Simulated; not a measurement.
# Molecular dynamics, with input and output: GeH$_{5}$F (part 1 of 3)

- system: GeH$_{5}$F
- method: RKS LDA/def2-TZVP

It belongs to a series of runs on one base structure; here: dynamics from the highest image of the converged band. Figures and captions count atoms from 1; the log counts them from 0 in places.

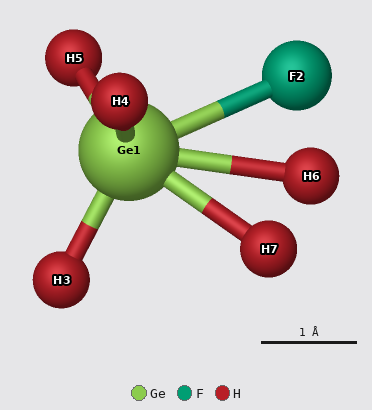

The structure as given in the input (ball-and-stick view, seen at a tilt; atoms are numbered from 1 in the order of the input). Sticks mark near contacts.

The input:
```yaml
crystal:
  periodic: [false, false, false]
  atoms:
    - { symbol: Ge, position_ang: [-0.503145, -0.198783, -0.030526] }
    - { symbol: F, position_ang: [0.68936, 1.470427, 0.037236] }
    - { symbol: H, position_ang: [-0.548584, -1.452558, -0.936528] }
    - { symbol: H, position_ang: [-0.732978, -0.540093, 1.445156] }
    - { symbol: H, position_ang: [-1.516956, 0.818107, -0.589393] }
    - { symbol: H, position_ang: [1.320709, 0.448367, 0.053842] }
    - { symbol: H, position_ang: [1.291494, -0.545468, 0.020112] }
basis:
  gaussian: { orbitals: def2-TZVP }
hamiltonian:
  xc: lda
md:
  timestep: 0.5
  n_steps: 200
  ensemble: nve
  temperature: 100.0
  initial_velocities: maxwell_boltzmann
  seed: 9229
```

Hardware: 2 threads of Arm Neoverse V2, 24 GiB of memory available, shared host.

Command:
```bash
dft run input.yaml --threads 2 --pin off --max-ram 3072MiB --backend cpu --events-out ev --progress --plain --runs-dir out
```

The program's output:
```
Engine: dft, aarch64-unknown-linux-gnu
Functional definition: SPW92
  exchange = slater_x
  correlation = pw_c
734 factors; their error is unknown
mean field evaluation 1: about -59209.0568 eV, gradient 4.3e1 eV
mean field evaluation 2: about -59197.8571 eV, gradient 1.0e2 eV
mean field evaluation 4: about -59211.2648 eV, gradient 3.9e0 eV
mean field evaluation 8: about -59211.2612 eV, gradient 1.5e-1 eV
mean field evaluation 16: about -59211.2612 eV, gradient 8.7e-6 eV
mean field -59211.26123637 eV, -2175.9737156022 hartree, gradient 8.7e-6 eV, S^2 0.000000; 0 other end points of the search recorded, 0 dependent functions left out
the calculation of the forces begins
reference -59211.26126777 eV, -2175.9737167563 hartree; 23, 23 occupied and 86, 86 virtual orbitals, 734 factors
md step     0: t =     0.00 fs  T =   100.0 K  F+E_penalty+E_count = -59211.26123637 eV  E_kin = 0.064630 eV  conserved = -59211.19660637 eV  (26 SCF iters)
these checks for a lower state are left out or cut short: starts, cluster_reference, orbital_swaps, neighbouring_geometries, increment
734 factors; their error is unknown
mean field -59211.26076554 eV, -2175.9736982995 hartree, gradient 2.1e-5 eV, S^2 0.000000; 0 other end points of the search recorded, 0 dependent functions left out
the calculation of the forces begins
reference -59211.26079694 eV, -2175.9736994536 hartree; 23, 23 occupied and 86, 86 virtual orbitals, 734 factors
md step     1: t =     0.50 fs  T =    99.3 K  F+E_penalty+E_count = -59211.26076554 eV  E_kin = 0.064163 eV  conserved = -59211.19660254 eV  (28 SCF iters)
[... from here on the SCF iterations and repeated set-up lines of each step are left out, up to the last step ...]
md step     2: t =     1.00 fs  T =    97.1 K  F+E_penalty+E_count = -59211.25937503 eV  E_kin = 0.062781 eV  conserved = -59211.19659386 eV  (28 SCF iters)
md step     3: t =     1.50 fs  T =    93.8 K  F+E_penalty+E_count = -59211.25720015 eV  E_kin = 0.060619 eV  conserved = -59211.19658122 eV  (28 SCF iters)
md step     4: t =     2.00 fs  T =    89.5 K  F+E_penalty+E_count = -59211.25443956 eV  E_kin = 0.057874 eV  conserved = -59211.19656589 eV  (28 SCF iters)
md step     5: t =     2.50 fs  T =    84.8 K  F+E_penalty+E_count = -59211.25133443 eV  E_kin = 0.054785 eV  conserved = -59211.19654946 eV  (28 SCF iters)
md step     6: t =     3.00 fs  T =    79.9 K  F+E_penalty+E_count = -59211.24814331 eV  E_kin = 0.051610 eV  conserved = -59211.19653354 eV  (28 SCF iters)
md step     7: t =     3.50 fs  T =    75.2 K  F+E_penalty+E_count = -59211.24511657 eV  E_kin = 0.048597 eV  conserved = -59211.19651959 eV  (28 SCF iters)
md step     8: t =     4.00 fs  T =    71.1 K  F+E_penalty+E_count = -59211.24247349 eV  E_kin = 0.045965 eV  conserved = -59211.19650873 eV  (29 SCF iters)
md step     9: t =     4.50 fs  T =    67.9 K  F+E_penalty+E_count = -59211.24038492 eV  E_kin = 0.043883 eV  conserved = -59211.19650159 eV  (28 SCF iters)
md step    10: t =     5.00 fs  T =    65.7 K  F+E_penalty+E_count = -59211.23896344 eV  E_kin = 0.042465 eV  conserved = -59211.19649827 eV  (29 SCF iters)
md step    11: t =     5.50 fs  T =    64.6 K  F+E_penalty+E_count = -59211.23826216 eV  E_kin = 0.041764 eV  conserved = -59211.19649846 eV  (30 SCF iters)
md step    12: t =     6.00 fs  T =    64.6 K  F+E_penalty+E_count = -59211.23828124 eV  E_kin = 0.041780 eV  conserved = -59211.19650119 eV  (29 SCF iters)
md step    13: t =     6.50 fs  T =    65.7 K  F+E_penalty+E_count = -59211.23898230 eV  E_kin = 0.042477 eV  conserved = -59211.19650545 eV  (29 SCF iters)
md step    14: t =     7.00 fs  T =    67.8 K  F+E_penalty+E_count = -59211.24030741 eV  E_kin = 0.043797 eV  conserved = -59211.19650993 eV  (29 SCF iters)
md step    15: t =     7.50 fs  T =    70.7 K  F+E_penalty+E_count = -59211.24220190 eV  E_kin = 0.045689 eV  conserved = -59211.19651306 eV  (28 SCF iters)
md step    16: t =     8.00 fs  T =    74.5 K  F+E_penalty+E_count = -59211.24463949 eV  E_kin = 0.048126 eV  conserved = -59211.19651343 eV  (28 SCF iters)
md step    17: t =     8.50 fs  T =    79.1 K  F+E_penalty+E_count = -59211.24764709 eV  E_kin = 0.051138 eV  conserved = -59211.19650954 eV  (28 SCF iters)
md step    18: t =     9.00 fs  T =    84.8 K  F+E_penalty+E_count = -59211.25132849 eV  E_kin = 0.054828 eV  conserved = -59211.19650010 eV  (26 SCF iters)
md step    19: t =     9.50 fs  T =    91.9 K  F+E_penalty+E_count = -59211.25588306 eV  E_kin = 0.059399 eV  conserved = -59211.19648454 eV  (28 SCF iters)
md step    20: t =    10.00 fs  T =   100.8 K  F+E_penalty+E_count = -59211.26161343 eV  E_kin = 0.065150 eV  conserved = -59211.19646306 eV  (28 SCF iters)
md step    21: t =    10.50 fs  T =   112.1 K  F+E_penalty+E_count = -59211.26891608 eV  E_kin = 0.072478 eV  conserved = -59211.19643774 eV  (28 SCF iters)
md step    22: t =    11.00 fs  T =   126.6 K  F+E_penalty+E_count = -59211.27824488 eV  E_kin = 0.081832 eV  conserved = -59211.19641240 eV  (28 SCF iters)
md step    23: t =    11.50 fs  T =   144.9 K  F+E_penalty+E_count = -59211.29004630 eV  E_kin = 0.093654 eV  conserved = -59211.19639246 eV  (29 SCF iters)
md step    24: t =    12.00 fs  T =   167.6 K  F+E_penalty+E_count = -59211.30467311 eV  E_kin = 0.108290 eV  conserved = -59211.19638329 eV  (28 SCF iters)
md step    25: t =    12.50 fs  T =   194.8 K  F+E_penalty+E_count = -59211.32229986 eV  E_kin = 0.125912 eV  conserved = -59211.19638828 eV  (28 SCF iters)
md step    26: t =    13.00 fs  T =   226.6 K  F+E_penalty+E_count = -59211.34287184 eV  E_kin = 0.146465 eV  conserved = -59211.19640696 eV  (27 SCF iters)
md step    27: t =    13.50 fs  T =   262.5 K  F+E_penalty+E_count = -59211.36611568 eV  E_kin = 0.169681 eV  conserved = -59211.19643432 eV  (27 SCF iters)
md step    28: t =    14.00 fs  T =   302.0 K  F+E_penalty+E_count = -59211.39161907 eV  E_kin = 0.195157 eV  conserved = -59211.19646217 eV  (27 SCF iters)
md step    29: t =    14.50 fs  T =   344.2 K  F+E_penalty+E_count = -59211.41895771 eV  E_kin = 0.222475 eV  conserved = -59211.19648247 eV  (27 SCF iters)
md step    30: t =    15.00 fs  T =   388.9 K  F+E_penalty+E_count = -59211.44782346 eV  E_kin = 0.251333 eV  conserved = -59211.19648997 eV  (27 SCF iters)
md step    31: t =    15.50 fs  T =   435.7 K  F+E_penalty+E_count = -59211.47810825 eV  E_kin = 0.281624 eV  conserved = -59211.19648472 eV  (27 SCF iters)
md step    32: t =    16.00 fs  T =   485.0 K  F+E_penalty+E_count = -59211.50990989 eV  E_kin = 0.313439 eV  conserved = -59211.19647110 eV  (27 SCF iters)
md step    33: t =    16.50 fs  T =   536.9 K  F+E_penalty+E_count = -59211.54346051 eV  E_kin = 0.347003 eV  conserved = -59211.19645800 eV  (27 SCF iters)
md step    34: t =    17.00 fs  T =   591.9 K  F+E_penalty+E_count = -59211.57899426 eV  E_kin = 0.382539 eV  conserved = -59211.19645506 eV  (27 SCF iters)
md step    35: t =    17.50 fs  T =   650.1 K  F+E_penalty+E_count = -59211.61660065 eV  E_kin = 0.420131 eV  conserved = -59211.19646964 eV  (27 SCF iters)
md step    36: t =    18.00 fs  T =   711.1 K  F+E_penalty+E_count = -59211.65611488 eV  E_kin = 0.459612 eV  conserved = -59211.19650319 eV  (27 SCF iters)
md step    37: t =    18.50 fs  T =   774.5 K  F+E_penalty+E_count = -59211.69709979 eV  E_kin = 0.500551 eV  conserved = -59211.19654883 eV  (26 SCF iters)
md step    38: t =    19.00 fs  T =   839.2 K  F+E_penalty+E_count = -59211.73895523 eV  E_kin = 0.542364 eV  conserved = -59211.19659164 eV  (27 SCF iters)
md step    39: t =    19.50 fs  T =   904.4 K  F+E_penalty+E_count = -59211.78114379 eV  E_kin = 0.584530 eV  conserved = -59211.19661404 eV  (27 SCF iters)
md step    40: t =    20.00 fs  T =   969.9 K  F+E_penalty+E_count = -59211.82344743 eV  E_kin = 0.626841 eV  conserved = -59211.19660595 eV  (27 SCF iters)
md step    41: t =    20.50 fs  T =  1035.9 K  F+E_penalty+E_count = -59211.86610208 eV  E_kin = 0.669528 eV  conserved = -59211.19657453 eV  (27 SCF iters)
md step    42: t =    21.00 fs  T =  1103.4 K  F+E_penalty+E_count = -59211.90966799 eV  E_kin = 0.713123 eV  conserved = -59211.19654533 eV  (27 SCF iters)
md step    43: t =    21.50 fs  T =  1173.0 K  F+E_penalty+E_count = -59211.95463402 eV  E_kin = 0.758086 eV  conserved = -59211.19654788 eV  (27 SCF iters)
md step    44: t =    22.00 fs  T =  1244.6 K  F+E_penalty+E_count = -59212.00097620 eV  E_kin = 0.804382 eV  conserved = -59211.19659382 eV  (27 SCF iters)
md step    45: t =    22.50 fs  T =  1317.2 K  F+E_penalty+E_count = -59212.04799226 eV  E_kin = 0.851326 eV  conserved = -59211.19666625 eV  (27 SCF iters)
md step    46: t =    23.00 fs  T =  1389.2 K  F+E_penalty+E_count = -59212.09456723 eV  E_kin = 0.897837 eV  conserved = -59211.19673043 eV  (27 SCF iters)
md step    47: t =    23.50 fs  T =  1459.0 K  F+E_penalty+E_count = -59212.13970568 eV  E_kin = 0.942948 eV  conserved = -59211.19675765 eV  (27 SCF iters)
md step    48: t =    24.00 fs  T =  1526.0 K  F+E_penalty+E_count = -59212.18297808 eV  E_kin = 0.986236 eV  conserved = -59211.19674191 eV  (27 SCF iters)
md step    49: t =    24.50 fs  T =  1590.5 K  F+E_penalty+E_count = -59212.22462450 eV  E_kin = 1.027925 eV  conserved = -59211.19669999 eV  (27 SCF iters)
md step    50: t =    25.00 fs  T =  1653.5 K  F+E_penalty+E_count = -59212.26530296 eV  E_kin = 1.068642 eV  conserved = -59211.19666047 eV  (27 SCF iters)
md step    51: t =    25.50 fs  T =  1715.9 K  F+E_penalty+E_count = -59212.30565093 eV  E_kin = 1.109002 eV  conserved = -59211.19664914 eV  (27 SCF iters)
md step    52: t =    26.00 fs  T =  1778.1 K  F+E_penalty+E_count = -59212.34587979 eV  E_kin = 1.149201 eV  conserved = -59211.19667910 eV  (27 SCF iters)
md step    53: t =    26.50 fs  T =  1839.4 K  F+E_penalty+E_count = -59212.38556737 eV  E_kin = 1.188821 eV  conserved = -59211.19674615 eV  (27 SCF iters)
md step    54: t =    27.00 fs  T =  1898.3 K  F+E_penalty+E_count = -59212.42372947 eV  E_kin = 1.226901 eV  conserved = -59211.19682874 eV  (27 SCF iters)
md step    55: t =    27.50 fs  T =  1953.1 K  F+E_penalty+E_count = -59212.45915843 eV  E_kin = 1.262262 eV  conserved = -59211.19689615 eV  (27 SCF iters)
md step    56: t =    28.00 fs  T =  2002.1 K  F+E_penalty+E_count = -59212.49089787 eV  E_kin = 1.293974 eV  conserved = -59211.19692348 eV  (27 SCF iters)
md step    57: t =    28.50 fs  T =  2045.0 K  F+E_penalty+E_count = -59212.51861415 eV  E_kin = 1.321705 eV  conserved = -59211.19690960 eV  (25 SCF iters)
md step    58: t =    29.00 fs  T =  2082.2 K  F+E_penalty+E_count = -59212.54259858 eV  E_kin = 1.345715 eV  conserved = -59211.19688337 eV  (27 SCF iters)
md step    59: t =    29.50 fs  T =  2114.2 K  F+E_penalty+E_count = -59212.56331438 eV  E_kin = 1.366426 eV  conserved = -59211.19688871 eV  (27 SCF iters)
md step    60: t =    30.00 fs  T =  2141.1 K  F+E_penalty+E_count = -59212.58073814 eV  E_kin = 1.383788 eV  conserved = -59211.19695039 eV  (27 SCF iters)
md step    61: t =    30.50 fs  T =  2161.4 K  F+E_penalty+E_count = -59212.59398975 eV  E_kin = 1.396936 eV  conserved = -59211.19705350 eV  (27 SCF iters)
md step    62: t =    31.00 fs  T =  2173.0 K  F+E_penalty+E_count = -59212.60156428 eV  E_kin = 1.404412 eV  conserved = -59211.19715274 eV  (27 SCF iters)
md step    63: t =    31.50 fs  T =  2173.6 K  F+E_penalty+E_count = -59212.60201399 eV  E_kin = 1.404807 eV  conserved = -59211.19720658 eV  (27 SCF iters)
md step    64: t =    32.00 fs  T =  2162.1 K  F+E_penalty+E_count = -59212.59458904 eV  E_kin = 1.397387 eV  conserved = -59211.19720171 eV  (27 SCF iters)
md step    65: t =    32.50 fs  T =  2138.8 K  F+E_penalty+E_count = -59212.57945376 eV  E_kin = 1.382299 eV  conserved = -59211.19715519 eV  (27 SCF iters)
md step    66: t =    33.00 fs  T =  2104.8 K  F+E_penalty+E_count = -59212.55743674 eV  E_kin = 1.360338 eV  conserved = -59211.19709828 eV  (27 SCF iters)
md step    67: t =    33.50 fs  T =  2061.7 K  F+E_penalty+E_count = -59212.52954464 eV  E_kin = 1.332486 eV  conserved = -59211.19705911 eV  (27 SCF iters)
md step    68: t =    34.00 fs  T =  2010.6 K  F+E_penalty+E_count = -59212.49651882 eV  E_kin = 1.299469 eV  conserved = -59211.19705020 eV  (28 SCF iters)
md step    69: t =    34.50 fs  T =  1952.0 K  F+E_penalty+E_count = -59212.45863373 eV  E_kin = 1.261570 eV  conserved = -59211.19706399 eV  (27 SCF iters)
md step    70: t =    35.00 fs  T =  1885.7 K  F+E_penalty+E_count = -59212.41581428 eV  E_kin = 1.218740 eV  conserved = -59211.19707453 eV  (27 SCF iters)
md step    71: t =    35.50 fs  T =  1811.8 K  F+E_penalty+E_count = -59212.36803635 eV  E_kin = 1.170987 eV  conserved = -59211.19704953 eV  (27 SCF iters)
md step    72: t =    36.00 fs  T =  1731.2 K  F+E_penalty+E_count = -59212.31583899 eV  E_kin = 1.118875 eV  conserved = -59211.19696416 eV  (28 SCF iters)
md step    73: t =    36.50 fs  T =  1646.1 K  F+E_penalty+E_count = -59212.26068684 eV  E_kin = 1.063865 eV  conserved = -59211.19682215 eV  (28 SCF iters)
md step    74: t =    37.00 fs  T =  1560.0 K  F+E_penalty+E_count = -59212.20489654 eV  E_kin = 1.008237 eV  conserved = -59211.19666000 eV  (28 SCF iters)
md step    75: t =    37.50 fs  T =  1476.9 K  F+E_penalty+E_count = -59212.15106576 eV  E_kin = 0.954537 eV  conserved = -59211.19652850 eV  (28 SCF iters)
md step    76: t =    38.00 fs  T =  1400.0 K  F+E_penalty+E_count = -59212.10130449 eV  E_kin = 0.904847 eV  conserved = -59211.19645727 eV  (25 SCF iters)
md step    77: t =    38.50 fs  T =  1331.2 K  F+E_penalty+E_count = -59212.05679227 eV  E_kin = 0.860359 eV  conserved = -59211.19643328 eV  (29 SCF iters)
md step    78: t =    39.00 fs  T =  1271.2 K  F+E_penalty+E_count = -59212.01796779 eV  E_kin = 0.821552 eV  conserved = -59211.19641562 eV  (28 SCF iters)
md step    79: t =    39.50 fs  T =  1220.4 K  F+E_penalty+E_count = -59211.98514430 eV  E_kin = 0.788775 eV  conserved = -59211.19636973 eV  (28 SCF iters)
md step    80: t =    40.00 fs  T =  1180.2 K  F+E_penalty+E_count = -59211.95904182 eV  E_kin = 0.762751 eV  conserved = -59211.19629119 eV  (28 SCF iters)
md step    81: t =    40.50 fs  T =  1152.2 K  F+E_penalty+E_count = -59211.94087031 eV  E_kin = 0.744666 eV  conserved = -59211.19620422 eV  (27 SCF iters)
md step    82: t =    41.00 fs  T =  1138.5 K  F+E_penalty+E_count = -59211.93196831 eV  E_kin = 0.735824 eV  conserved = -59211.19614435 eV  (28 SCF iters)
md step    83: t =    41.50 fs  T =  1140.5 K  F+E_penalty+E_count = -59211.93325412 eV  E_kin = 0.737114 eV  conserved = -59211.19613994 eV  (28 SCF iters)
md step    84: t =    42.00 fs  T =  1158.3 K  F+E_penalty+E_count = -59211.94477840 eV  E_kin = 0.748578 eV  conserved = -59211.19620087 eV  (29 SCF iters)
md step    85: t =    42.50 fs  T =  1190.2 K  F+E_penalty+E_count = -59211.96556646 eV  E_kin = 0.769252 eV  conserved = -59211.19631472 eV  (29 SCF iters)
md step    86: t =    43.00 fs  T =  1233.7 K  F+E_penalty+E_count = -59211.99381363 eV  E_kin = 0.797363 eV  conserved = -59211.19645034 eV  (29 SCF iters)
md step    87: t =    43.50 fs  T =  1285.5 K  F+E_penalty+E_count = -59212.02737519 eV  E_kin = 0.830806 eV  conserved = -59211.19656888 eV  (29 SCF iters)
md step    88: t =    44.00 fs  T =  1342.6 K  F+E_penalty+E_count = -59212.06436783 eV  E_kin = 0.867726 eV  conserved = -59211.19664202 eV  (29 SCF iters)
md step    89: t =    44.50 fs  T =  1403.3 K  F+E_penalty+E_count = -59212.10359541 eV  E_kin = 0.906925 eV  conserved = -59211.19667039 eV  (29 SCF iters)
md step    90: t =    45.00 fs  T =  1466.6 K  F+E_penalty+E_count = -59212.14452651 eV  E_kin = 0.947840 eV  conserved = -59211.19668668 eV  (29 SCF iters)
md step    91: t =    45.50 fs  T =  1531.9 K  F+E_penalty+E_count = -59212.18679030 eV  E_kin = 0.990056 eV  conserved = -59211.19673384 eV  (28 SCF iters)
```

The LDA/def2-TZVP dynamics run behind this (7 atoms in its input) needed 1.9 min of wall time on 2 threads of Arm Neoverse V2. The machine was shared, so the time is rough. The program was a development build.
